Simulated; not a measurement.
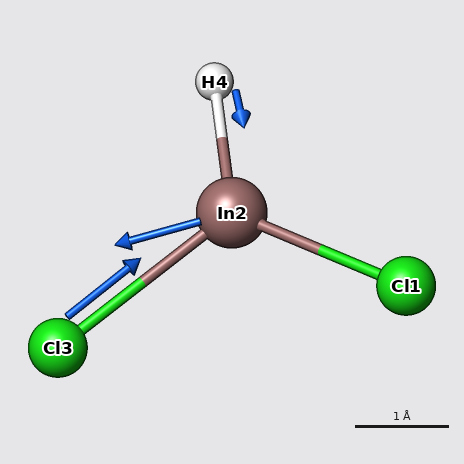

Arrows show the forces on the atoms, 1 Å of arrow for 1 eV/Å; forces under a tenth of the largest aren't drawn. Level of theory: PBE0-D4/def2-TZVPP.

Question: Which bond do the forces act along most?

Answer: In2–Cl3, now 2.409 Å: the forces pull its atoms together, so a first step downhill shortens it.

List the force components in the frame of the picture (x right, y up, z towards the viewer), in eV/Å.

```tsv
atom	Fx	Fy	Fz
Cl1	0.04	0.02	0.00
In2	−0.94	−0.26	−0.10
Cl3	0.80	0.64	−0.19
H4	0.09	−0.40	0.29
```

Run time: the PBE0-D4/def2-TZVPP run behind this (4 atoms in its input) took 5.5 s (wall time) on 2 threads (processor not recorded). The program was a development build.
